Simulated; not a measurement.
SiN3H9O: several calculations on one system

## 1. Relaxation

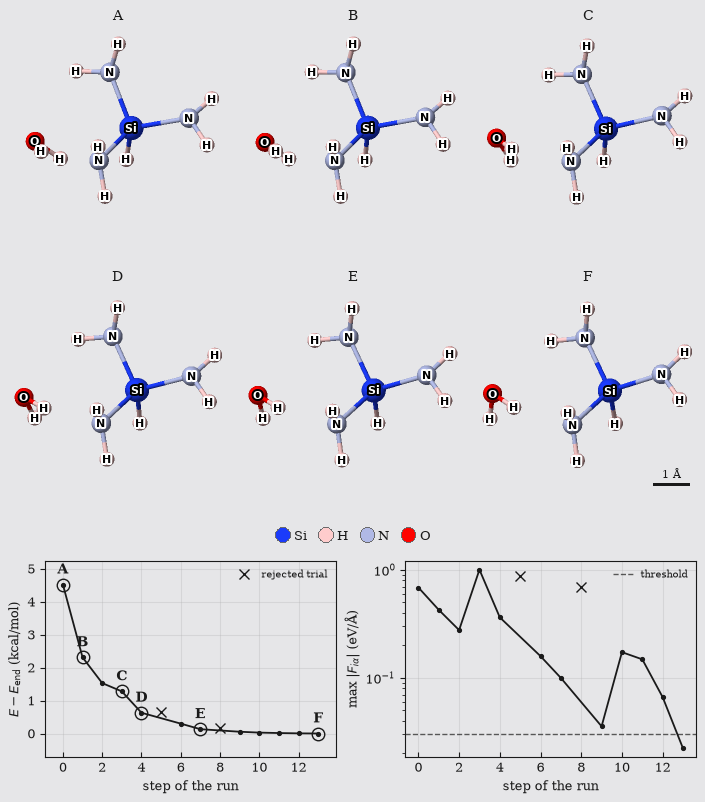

Frames of a relaxation of SiN3H9O, marked on the history of the run. A ball-and-stick model, seen from a free direction.

The run was meant to prepare an end point of a later path (reaction) calculation, from a guessed geometry; whether the relaxed structure still is that end point isn't judged here.

These are results of RKS PBE0/6-31G*, not measurements.

Input
```yaml
crystal:
  periodic: [false, false, false]
  atoms:
    - { symbol: Si, position_ang: [-0.07295, 0.072386, -0.07946] }
    - { symbol: H, position_ang: [-0.221114, -0.059129, 1.381946] }
    - { symbol: "N", position_ang: [1.588481, 0.192357, -0.460692] }
    - { symbol: H, position_ang: [2.185597, -0.539583, -0.0943] }
    - { symbol: H, position_ang: [1.875446, 0.531355, -1.368057] }
    - { symbol: "N", position_ang: [-0.79046, 1.473827, -0.797403] }
    - { symbol: H, position_ang: [-1.797075, 1.531162, -0.86639] }
    - { symbol: H, position_ang: [-0.39088, 2.380919, -0.593161] }
    - { symbol: "N", position_ang: [-0.901692, -1.370604, -0.633584] }
    - { symbol: H, position_ang: [-1.790614, -1.590465, -0.197359] }
    - { symbol: H, position_ang: [-0.975289, -1.500159, -1.636583] }
    - { symbol: O, position_ang: [1.226943, -2.202781, 1.142497] }
    - { symbol: H, position_ang: [0.544208, -2.390493, 0.470748] }
    - { symbol: H, position_ang: [0.740598, -1.615293, 1.764799] }
basis:
  gaussian: { orbitals: "6-31G*" }
hamiltonian:
  xc: pbe0
relax:
  f_tol: 0.03
  max_steps: 50
```

Launched with:
```bash
dft run input.yaml --threads 2 --pin off --max-ram 3072MiB --backend cpu --events-out ev --progress --plain --runs-dir out
```

Question: What happens along the run?

Answer: Over 11 accepted moves (13 points after the start) the energy falls by 4.52 kcal/mol. The largest force component goes from 0.69 to 0.022 eV/Å. The line search rejected the trial steps at points 5, 8 of the run, counted from 0. H14 moves most after the best rigid fit: 1.14 Å. Largest moves by element: H 1.14 Å, O 0.53 Å, N 0.28 Å, Si 0.25 Å. Among the contacts that change: O12–H14 0.984 → 0.965 Å, Si1–H2 1.475 → 1.494 Å, Si1–N3 1.709 → 1.715 Å, O12–H13 0.976 → 0.982 Å. Among the angles between lasting bonds that change: H4–N3–H5 113.6° → 110.9°, Si1–N3–H5 120.0° → 117.4°, N3–Si1–N9 116.5° → 114.3°. The run took 18 s on 2 threads of AMD EPYC 9R45 96-Core Processor (Zen 5) (shared host), peak memory 0.23 GiB. From step 0 to 1: H14 moves most (0.20 Å), energy −2.21 kcal/mol. From step 1 to 3: H14 moves most (0.36 Å), energy −1.03 kcal/mol. From step 3 to 4: H14 moves most (0.20 Å), energy −0.65 kcal/mol. From step 4 to 7: H14 moves most (0.19 Å), energy −0.50 kcal/mol. From step 7 to 13: H14 moves most (0.24 Å), energy −0.13 kcal/mol.

| step | E − E(0), kcal/mol | largest force component, eV/Å | note |
| --- | --- | --- | --- |
| 0 | 0.00 | 0.6881 |  |
| 1 | -2.21 | 0.4275 |  |
| 2 | -2.99 | 0.2774 |  |
| 3 | -3.24 | 1.0064 |  |
| 4 | -3.89 | 0.3638 |  |
| 5 | -3.87 | 0.8874 | rejected |
| 6 | -4.22 | 0.1591 |  |
| 7 | -4.39 | 0.0999 |  |
| 8 | -4.35 | 0.6942 | rejected |
| 9 | -4.47 | 0.0356 |  |
| 10 | -4.49 | 0.1732 |  |
| 11 | -4.51 | 0.1486 |  |
| 12 | -4.52 | 0.0663 |  |
| 13 | -4.52 | 0.0222 |  |

## 2. Relaxation

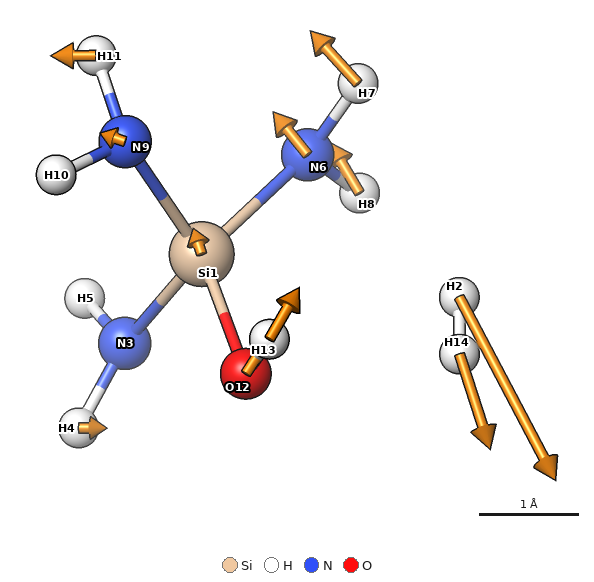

A relaxation of SiN₃H₉O. The starting structure is drawn; orange arrows show the displacements, at their true length. The two geometries are superimposed by the best rigid fit.

Style: ball-and-stick. Shown from a free direction.

The run was meant to prepare an end point of a later path (reaction) calculation, from a guessed geometry; whether the relaxed structure still is that end point isn't judged here.

All numbers below come from RKS PBE0/6-31G*.

Input file:
```yaml
crystal:
  periodic: [false, false, false]
  atoms:
    - { symbol: Si, position_ang: [0.220522, -0.513691, -0.360035] }
    - { symbol: H, position_ang: [-0.312802, 0.453993, 2.076932] }
    - { symbol: "N", position_ang: [1.759043, -0.097955, -0.997588] }
    - { symbol: H, position_ang: [2.535547, -0.734936, -0.901476] }
    - { symbol: H, position_ang: [1.835699, 0.483961, -1.817986] }
    - { symbol: "N", position_ang: [-0.595294, 0.995615, -0.247242] }
    - { symbol: H, position_ang: [-1.574813, 1.027882, -0.001832] }
    - { symbol: H, position_ang: [-0.095637, 1.800185, 0.104325] }
    - { symbol: "N", position_ang: [-0.964761, -1.48475, -1.174302] }
    - { symbol: H, position_ang: [-0.739434, -2.451335, -1.370593] }
    - { symbol: H, position_ang: [-1.445058, -1.069473, -1.962462] }
    - { symbol: O, position_ang: [0.669185, -1.473839, 0.934674] }
    - { symbol: H, position_ang: [-0.07492, -1.992944, 1.263406] }
    - { symbol: H, position_ang: [0.003923, -0.029213, 2.487179] }
basis:
  gaussian: { orbitals: "6-31G*" }
hamiltonian:
  xc: pbe0
relax:
  f_tol: 0.03
  max_steps: 50
output:
  orbitals: {}
```

Run as
```bash
dft run input.yaml --threads 2 --pin off --max-ram 3072MiB --backend cpu --events-out ev --progress --plain --runs-dir out
```

Question: Which element moves most?

Answer: Hydrogen: up to 2.24 Å, against 0.60 Å for nitrogen.

Question: Describe the change and its energy.

Answer: H2 moves most after the best rigid fit: 2.24 Å. By element the largest moves are H 2.24 Å, N 0.60 Å, O 0.57 Å, Si 0.30 Å. Some distances before and after: H2–H14 0.709 → 0.746 Å, Si1–O12 1.673 → 1.669 Å. Bond angles that change, for instance: N6–Si1–O12 125.5° → 121.4°. After 29 accepted moves (33 points after the start) the energy has fallen by 30.9 kJ/mol. The largest force component goes from 1.2 to 0.009 eV/Å. The line search rejected the trial steps at points 7, 11, 14, 17 of the run, counted from 0. The forces were under the threshold at step 18 (counted from 0), but the run went on from there. Cost: 44 s on 2 threads of AMD EPYC 9R45 96-Core Processor (Zen 5) (shared host), peak memory 0.24 GiB.

Limits of the set-up: the start holds two separate molecules, 2.2 Å apart at their closest, whose relative position is a soft coordinate and is computed without a dispersion correction.

## 3. Path

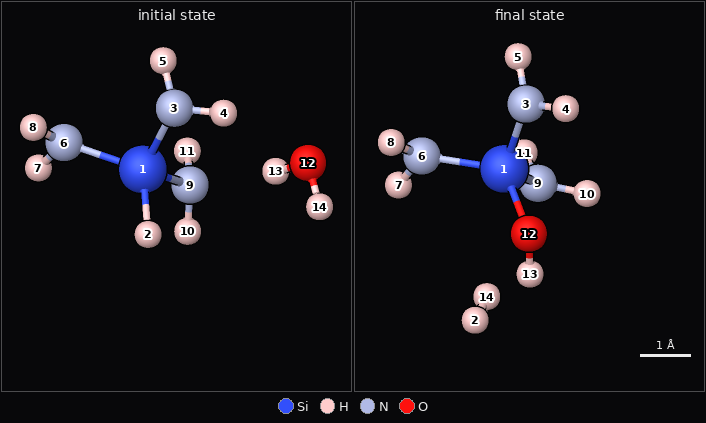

The two relaxed end points of a path for SiN3H9O. The picture is a ball-and-stick view, seen from a free direction.

All numbers below come from RKS PBE0/6-31G*.

Settings: 5 movable images; climbing image; force threshold 0.03 eV/Å; iteration limit 60.

Start:
```xyz
14

Si   -0.1887    0.2861   -0.0232
H    -0.5057    0.4044    1.4316
N     1.5132    0.3337   -0.2279
H     2.0085   -0.4424    0.2057
H     1.8648    0.5098   -1.1604
N    -0.8073    1.5172   -1.0706
H    -1.8061    1.5820   -1.2131
H    -0.3978    2.4412   -1.0144
N    -0.9220   -1.2638   -0.4100
H    -1.7835   -1.5005    0.0697
H    -1.0012   -1.5082   -1.3919
O     1.4493   -2.5068    0.7872
H     0.6005   -2.2938    0.3419
H     1.1972   -2.6455    1.7083
```

End:
```xyz
14

Si    0.0404   -0.3702   -0.5936
H     0.7741   -0.5521    3.9876
N     1.6683   -0.0033   -0.9939
H     2.4057   -0.6345   -0.7165
H     1.8925    0.5031   -1.8372
N    -0.7752    1.1399   -0.6346
H    -1.7795    1.1757   -0.5311
H    -0.3276    1.9391   -0.2085
N    -0.9973   -1.3838   -1.5430
H    -0.7446   -2.3564   -1.6607
H    -1.3523   -1.0075   -2.4127
O     0.2436   -1.2106    0.8340
H    -0.5581   -1.6792    1.0940
H     0.7313   -0.6467    3.2492
```

Q: What barrier does the band find between them, and by what path?

A: Forward barrier 38.2 kcal/mol, backward barrier 54.2 kcal/mol, with image 2 at the top; the reaction energy is −16.0 kcal/mol. Breaking: O12–H14 (0.97 → 1.26 at the top → 2.53 Å), Si1–H2 (1.49 → 1.76 at the top → 4.64 Å). Forming: H2–H14 (3.50 → 0.99 at the top → 0.75 Å), Si1–O12 (3.34 → 1.94 at the top → 1.67 Å). The band converged in 30 iterations. The largest component of the band force went from 11 to 0.027 eV/Å. The climbing image converged on the top of the path. Its vibrational analysis gives one imaginary mode (1263i cm⁻¹), as a transition state must have.

Energies of the converged images:

```tsv
image	path (Å)	E (kcal/mol)
0	0.00	0.0
1	2.00	6.6
2	4.01	38.2
3	5.28	-2.4
4	6.55	-14.7
5	7.82	-15.9
6	9.09	-16.0
```

The geometry at the top of the path:

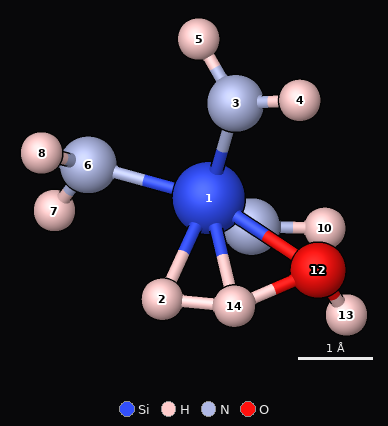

The run took 2.9 min on 2 threads of AMD EPYC 9R45 96-Core Processor (Zen 5), on a shared host, peak memory 0.24 GiB.
